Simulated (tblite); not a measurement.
# Geometry relaxation of VH$_{3}$SeO$_{3}$

- system: VH$_{3}$SeO$_{3}$ (VSe(OH)3)
- method: IPEA1-xTB, R-SCC, GBSA solvent acetonitrile (tblite 0.8.0)

The geometry comes from this level: GFN2-xTB.

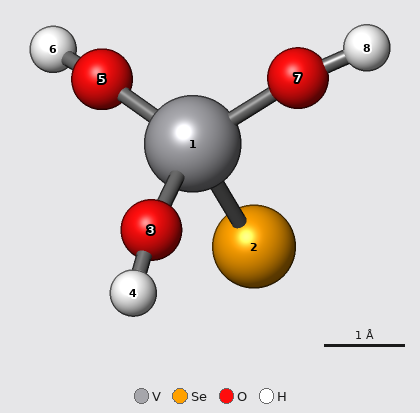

*The structure as given in the input (ball-and-stick view, seen at a tilt; atoms are numbered from 1 in the order of the input). Sticks mark near contacts.*

Bond lengths as drawn: H–O 0.96 Å, O–V 1.62 Å and Se–V 2.18 Å.

Input (run.py)
```python
"""IPEA1-xTB geometry optimisation with ASE"""
import json
import numpy as np
from ase import Atoms
from tblite.ase import TBLite
from ase.units import kJ, mol as mol_
from ase.units import Debye
from ase.optimize import BFGS

molecule = Atoms(
    symbols=["V", "Se", "O", "H", "O", "H", "O", "H"],
    positions=[
        [-0.002150, -0.001230, -0.045450],
        [0.042770, 0.023050, 2.137270],
        [1.559860, 0.262000, -0.394270],
        [2.503940, 0.422710, -0.365070],
        [-1.018430, 1.223170, -0.354150],
        [-1.630630, 1.959850, -0.344790],
        [-0.562670, -1.495280, -0.327400],
        [-0.892690, -2.394280, -0.306140],
    ],
)
start = molecule.get_positions()

molecule.calc = TBLite(
    method="IPEA1-xTB",
    solvation=("gbsa", "acetonitrile", "bar1mol"),
    verbosity=0,
)
opt = BFGS(molecule, trajectory="opt.traj", logfile="-")
done = opt.run(fmax=0.2, steps=400)
print("converged:", done, "after", opt.nsteps, "steps")
print(f"Energy: {molecule.get_potential_energy() / (kJ / mol_):.6f} kJ/mol")
print(f"Dipole: {np.linalg.norm(molecule.get_dipole_moment()) / Debye:.4f} D")
for a, q in zip(molecule, molecule.get_charges()):
    print(f"{a.symbol}{a.index + 1} {q:+.4f}")
print("Final positions (angstrom):")
for a in molecule:
    print(f"{a.symbol:<2} {a.x:12.6f} {a.y:12.6f} {a.z:12.6f}")
print(f"largest displacement {np.linalg.norm(molecule.positions - start, axis=1).max():.4f} angstrom")
json.dump(dict(energy=molecule.get_potential_energy(), forces=molecule.get_forces().tolist(), dipole=molecule.get_dipole_moment().tolist(), charges=molecule.get_charges().tolist(),
               symbols=molecule.get_chemical_symbols(), start=start.tolist(), final=molecule.positions.tolist(), success=bool(done)), open("results.json", "w"))
```

Launch command:
```bash
python run.py
```

What the program printed
```
Step     Time          Energy          fmax
BFGS:    0 18:26:52     -572.810675        1.666598
BFGS:    1 18:26:52     -572.879759        1.166996
BFGS:    2 18:26:52     -572.970354        0.494011
BFGS:    3 18:26:52     -573.000085        0.301175
BFGS:    4 18:26:52     -573.006894        0.233050
BFGS:    5 18:26:52     -573.010851        0.201581
BFGS:    6 18:26:52     -573.019529        0.202953
BFGS:    7 18:26:52     -573.021210        0.143701
converged: True after 7 steps
Energy: -55288.142169 kJ/mol
Dipole: 6.1213 D
V1 +0.4282
Se2 -0.3219
O3 -0.3226
H4 +0.2874
O5 -0.3232
H6 +0.2876
O7 -0.3232
H8 +0.2876
Final positions (angstrom):
V     -0.004252    -0.002439    -0.179311
Se     0.043736     0.024151     2.232096
O      1.546867     0.260416    -0.326022
H      2.481602     0.418457    -0.416631
O     -1.010068     1.212582    -0.300106
H     -1.616444     1.940473    -0.385884
O     -0.556350    -1.482070    -0.276573
H     -0.885092    -2.371579    -0.347568
largest displacement 0.1339 angstrom
```

Trajectory as extended XYZ (Å, eV, eV/Å), 8 frames, from step=0 to step=7
```
8
Properties=species:S:1:pos:R:3:forces:R:3 step=0 energy=-572.81067
V    -0.0022   -0.0012   -0.0454   -0.0586  -0.0350  -1.6652
Se    0.0428    0.0231    2.1373    0.0338   0.0291   1.6639
O     1.5599    0.2620   -0.3943    0.1815   0.0346   0.2142
H     2.5039    0.4227   -0.3651   -0.3542  -0.0630  -0.2024
O    -1.0184    1.2232   -0.3542   -0.1018   0.1272   0.1662
H    -1.6306    1.9599   -0.3448    0.2236  -0.2782  -0.1645
O    -0.5627   -1.4953   -0.3274   -0.0448  -0.1488   0.1556
H    -0.8927   -2.3943   -0.3061    0.1203   0.3341  -0.1678
8
Properties=species:S:1:pos:R:3:forces:R:3 step=1 energy=-572.87976
V    -0.0030   -0.0017   -0.0692   -0.0273  -0.0180  -1.1665
Se    0.0432    0.0235    2.1610    0.0191   0.0194   1.0085
O     1.5624    0.2625   -0.3912   -0.3796  -0.0610   0.2692
H     2.4989    0.4218   -0.3680    0.1108   0.0162  -0.2011
O    -1.0199    1.2250   -0.3518    0.2346  -0.2779   0.2239
H    -1.6274    1.9559   -0.3471   -0.0608   0.0629  -0.1711
O    -0.5633   -1.4974   -0.3252    0.1343   0.3365   0.2064
H    -0.8910   -2.3895   -0.3085   -0.0312  -0.0781  -0.1692
8
Properties=species:S:1:pos:R:3:forces:R:3 step=2 energy=-572.97035
V    -0.0047   -0.0028   -0.1302    0.0091   0.0062  -0.4641
Se    0.0443    0.0245    2.2167    0.0000   0.0021   0.1316
O     1.5521    0.2609   -0.3794    0.3383   0.0612   0.3374
H     2.4979    0.4215   -0.3774   -0.4395  -0.0768  -0.2122
O    -1.0134    1.2173   -0.3421   -0.2058   0.2490   0.2775
H    -1.6265    1.9543   -0.3550    0.2621  -0.3257  -0.1675
O    -0.5594   -1.4881   -0.3162   -0.1021  -0.2979   0.2705
H    -0.8904   -2.3877   -0.3164    0.1377   0.3821  -0.1732
8
Properties=species:S:1:pos:R:3:forces:R:3 step=3 energy=-573.00009
V    -0.0053   -0.0032   -0.1701    0.0160   0.0099  -0.1176
Se    0.0449    0.0250    2.2467   -0.0070  -0.0051  -0.1506
O     1.5516    0.2610   -0.3663   -0.1044  -0.0153   0.2821
H     2.4902    0.4201   -0.3865   -0.0258  -0.0057  -0.1779
O    -1.0129    1.2170   -0.3313    0.0714  -0.0883   0.2285
H    -1.6218    1.9481   -0.3625    0.0050  -0.0138  -0.1406
O    -0.5588   -1.4875   -0.3060    0.0446   0.1110   0.2173
H    -0.8879   -2.3805   -0.3240    0.0001   0.0074  -0.1413
8
Properties=species:S:1:pos:R:3:forces:R:3 step=4 energy=-573.00689
V    -0.0054   -0.0032   -0.1906    0.0132   0.0086   0.0990
Se    0.0450    0.0252    2.2590   -0.0090  -0.0078  -0.2327
O     1.5491    0.2607   -0.3561   -0.0558  -0.0087   0.2024
H     2.4869    0.4195   -0.3935   -0.0082  -0.0021  -0.1455
O    -1.0112    1.2149   -0.3230    0.0259  -0.0364   0.1541
H    -1.6199    1.9455   -0.3681    0.0109  -0.0188  -0.1108
O    -0.5576   -1.4849   -0.2981    0.0168   0.0418   0.1451
H    -0.8869   -2.3777   -0.3296    0.0062   0.0235  -0.1114
8
Properties=species:S:1:pos:R:3:forces:R:3 step=5 energy=-573.01085
V    -0.0051   -0.0031   -0.1939   -0.0035   0.0002   0.1613
Se    0.0449    0.0251    2.2575   -0.0086  -0.0076  -0.2013
O     1.5479    0.2605   -0.3494   -0.0008  -0.0001   0.1487
H     2.4853    0.4192   -0.3981   -0.0155  -0.0030  -0.1267
O    -1.0106    1.2140   -0.3178    0.0113  -0.0215   0.1097
H    -1.6189    1.9442   -0.3718    0.0040  -0.0096  -0.0965
O    -0.5571   -1.4839   -0.2932    0.0115   0.0316   0.1021
H    -0.8864   -2.3761   -0.3333    0.0014   0.0099  -0.0974
8
Properties=species:S:1:pos:R:3:forces:R:3 step=6 energy=-573.01953
V    -0.0047   -0.0027   -0.1884    0.0038  -0.0013   0.2029
Se    0.0441    0.0245    2.2403   -0.0062  -0.0048   0.0171
O     1.5469    0.2604   -0.3303    0.0316   0.0050   0.0098
H     2.4813    0.4184   -0.4123    0.0361   0.0060  -0.0839
O    -1.0094    1.2121   -0.3031   -0.0566   0.0588  -0.0087
H    -1.6168    1.9410   -0.3826    0.0117  -0.0181  -0.0608
O    -0.5560   -1.4812   -0.2793   -0.0343  -0.0886  -0.0138
H    -0.8854   -2.3726   -0.3443    0.0139   0.0432  -0.0625
8
Properties=species:S:1:pos:R:3:forces:R:3 step=7 energy=-573.02121
V    -0.0043   -0.0024   -0.1793   -0.0334  -0.0155   0.1389
Se    0.0437    0.0242    2.2321   -0.0046  -0.0029   0.1250
O     1.5469    0.2604   -0.3260    0.1217   0.0198  -0.0229
H     2.4816    0.4185   -0.4166   -0.0312  -0.0054  -0.0707
O    -1.0101    1.2126   -0.3001   -0.0145   0.0052  -0.0188
H    -1.6164    1.9405   -0.3859   -0.0235   0.0242  -0.0631
O    -0.5564   -1.4821   -0.2766    0.0043   0.0206  -0.0206
H    -0.8851   -2.3716   -0.3476   -0.0187  -0.0460  -0.0679
```

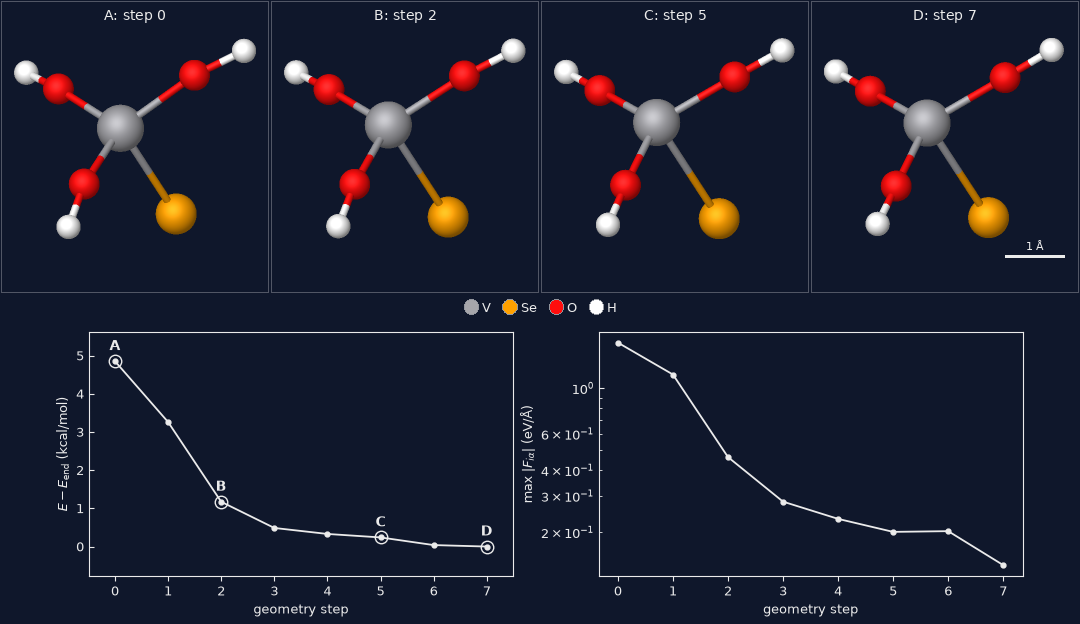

*Frames of the relaxation (ball-and-stick view, seen at a tilt) above the curves, on which the letters mark them (steps are counted from 0).*

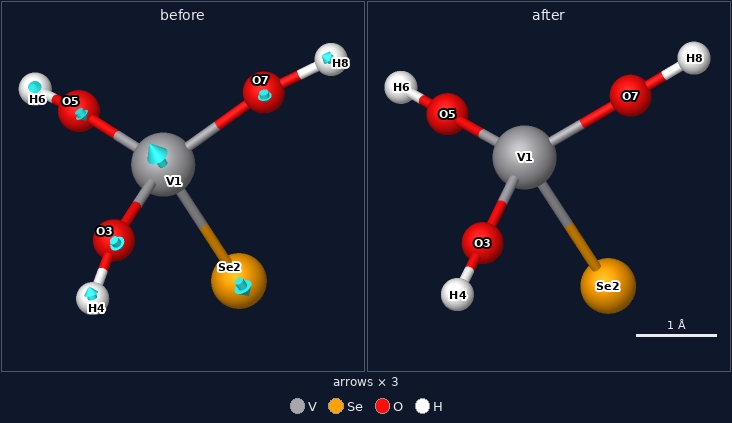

*Before (left) and after (right) the relaxation, at one scale (ball-and-stick view, seen at a tilt). The teal arrows give the displacements, magnified 3 times.*

The largest move after the best rigid fit is that of V1, 0.13 Å. Largest moves by element: V 0.13 Å, Se 0.09 Å, O 0.07 Å, H 0.06 Å. Distances before and after: V1–Se2 2.183 → 2.412 Å, V1–O3 1.622 → 1.580 Å, O3–H4 0.958 → 0.952 Å. Among the angles that change: V1–O3–H4 165.8° → 179.9°, V1–O5–H6 168.5° → 179.2°, V1–O7–H8 168.7° → 179.2°. Over 7 geometry steps the energy falls by 4.86 kcal/mol. Largest force component: 1.7 eV/Å at the start, 0.14 eV/Å at the end. (Atoms are counted from 1 in the order of the input.)

Summary

```csv
quantity,value
outcome,converged
total energy,−21.058141 hartree
largest force,0.144 eV/Å
dipole moment,6.12 D
hardware,"1 thread of Intel Xeon (Sapphire Rapids), 64 GiB of memory available, shared host"
wall time,0.73 s
peak memory,0.11 GiB
```

Settings chosen away from the usual ones: fmax. These settings are looser than, or depart from, a standard set-up, so the numbers are not reference values for this system.
